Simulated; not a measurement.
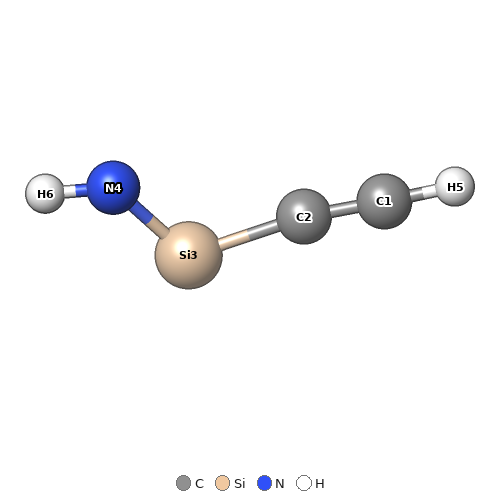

The system is C2H2NSi, SMILES C#C[Si]=N, spin multiplicity 2; the picture shows the reference structure. 
- The first coordinate is: angle C2–Si3–N4; the second: angle H6–N4–Si3.
- Nothing is relaxed (all other coordinates rigid).
- Grid: 15 × 15 points.
- Points are written as (first, second).
- Energies: eV, counted from the lowest grid point.
- Level of theory: UKS PBE0-D4/def2-SVP.

Its coordinates:

```yaml
atoms:
  - { symbol: C, position_ang: [1.9334, -0.1483, 0.5899] }
  - { symbol: C, position_ang: [0.7324, -0.1911, 0.3825] }
  - { symbol: Si, position_ang: [-1.0776, -0.4388, 0.2857] }
  - { symbol: N, position_ang: [-1.8008, 0.4161, -0.8770] }
  - { symbol: H, position_ang: [2.9958, -0.0930, 0.7529] }
  - { symbol: H, position_ang: [-2.7832, 0.4552, -1.1340] }
```

Range: angle C2–Si3–N4 from 69.2 to 159.2°; angle H6–N4–Si3 from 94.5 to 164.5°.

> What landscape does the calculation give?

The lowest grid point is at (114.2°, 129.5°). No other kind of well shows on this grid. The highest grid point, (69.2°, 94.5°), lies 2.63 eV above the lowest. Round the minimum the valley is somewhat tilted: raising angle C2–Si3–N4 shifts the best value of angle H6–N4–Si3 downwards (coupling k₁₂/√(k₁₁k₂₂) about 0.3).

```
angle H6–N4–Si3 ↓, angle C2–Si3–N4 →  69.2  75.6  82.0  88.5  94.9  101.3  107.8  114.2  120.6  127.0  133.5  139.9  146.3  152.8  159.2
                               164.5  1.06  0.84  0.61  0.42  0.28   0.19   0.15   0.15   0.18   0.25   0.36   0.50   0.68   0.89   1.13
                               159.5  1.07  0.85  0.61  0.41  0.26   0.17   0.12   0.12   0.16   0.23   0.34   0.49   0.67   0.90   1.15
                               154.5  1.10  0.86  0.61  0.40  0.24   0.14   0.09   0.09   0.13   0.20   0.32   0.48   0.67   0.90   1.16
                               149.5  1.13  0.88  0.62  0.40  0.23   0.12   0.07   0.06   0.10   0.18   0.30   0.46   0.65   0.89   1.16
                               144.5  1.17  0.92  0.64  0.40  0.22   0.11   0.05   0.04   0.07   0.15   0.28   0.44   0.64   0.88   1.15
                               139.5  1.23  0.96  0.67  0.41  0.22   0.10   0.03   0.02   0.05   0.13   0.25   0.42   0.62   0.87   1.14
                               134.5  1.31  1.02  0.71  0.44  0.24   0.10   0.02   0.00   0.03   0.11   0.23   0.40   0.60   0.85   1.12
                               129.5  1.40  1.10  0.77  0.48  0.26   0.11   0.03   0.00   0.02   0.10   0.22   0.38   0.58   0.83   1.10
                               124.5  1.52  1.20  0.84  0.53  0.29   0.13   0.04   0.01   0.02   0.09   0.21   0.37   0.56   0.81   1.08
                               119.5  1.65  1.31  0.93  0.59  0.34   0.17   0.06   0.02   0.03   0.10   0.21   0.36   0.55   0.79   1.06
                               114.5  1.81  1.45  1.04  0.68  0.41   0.22   0.11   0.05   0.06   0.11   0.21   0.36   0.55   0.78   1.04
                               109.5  1.98  1.61  1.17  0.79  0.50   0.29   0.16   0.10   0.10   0.14   0.24   0.37   0.56   0.78   1.04
                               104.5  2.18  1.80  1.33  0.91  0.60   0.39   0.24   0.17   0.15   0.19   0.27   0.40   0.58   0.79   1.04
                                99.5  2.40  2.01  1.51  1.06  0.74   0.50   0.34   0.26   0.23   0.25   0.33   0.45   0.62   0.82   1.06
                                94.5  2.63  2.25  1.71  1.24  0.89   0.64   0.47   0.37   0.33   0.34   0.41   0.52   0.67   0.87   1.10
```

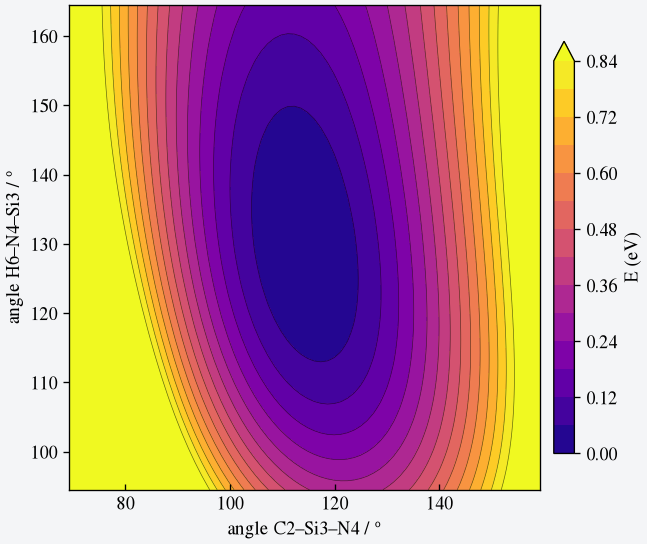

In the figure: filled contours, one colour for all values above the top of the scale. Between grid points the surface is interpolated.

Each point was launched as `dft run input.yaml --threads 1 --pin off --max-ram 2560MiB --backend cpu --events-out ev --progress --plain --runs-dir out`. The whole map (225 points run) took 27 min on 1 thread of Arm Neoverse N1, with other jobs on the host.
